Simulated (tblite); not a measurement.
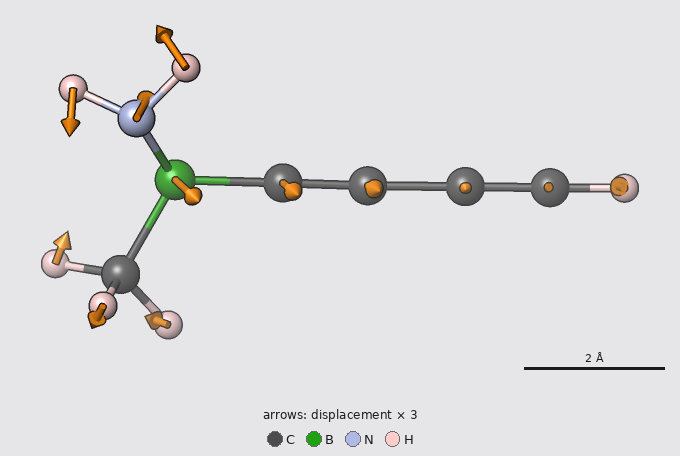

This is a relaxation of C$_{5}$H$_{6}$BN. The starting structure is drawn; orange arrows show the displacements, magnified 3 times. The two geometries are superimposed by the best rigid fit.

A ball-and-stick model, seen at a tilt.

All numbers below come from GFN2-xTB geometry optimisation, gas phase (tblite 0.8.0). 

Question: What happened in the run?

Answer: The largest move after the best rigid fit is that of the N atom, 0.32 Å. By element the largest moves are N 0.32 Å, B 0.32 Å, H 0.30 Å, C 0.24 Å. Near-neighbour distances that change, for instance: B–N 1.548 → 1.388 Å, C–C 1.403 → 1.358 Å, C–H 1.126 → 1.089 Å, B–C 1.552 → 1.516 Å. Bond angles that change, for instance: B–N–H 106.8° → 123.8°, B–N–H 111.6° → 123.2°, C–B–N 113.6° → 120.3°. After 60 geometry steps the energy has fallen by 103.0 kJ/mol.

The GFN2-xTB geometry optimisation behind this (13 atoms in its input) took 0.98 s on one thread of Intel Xeon at 2.5 GHz, with a peak memory of 0.18 GiB. The host was shared with other jobs.
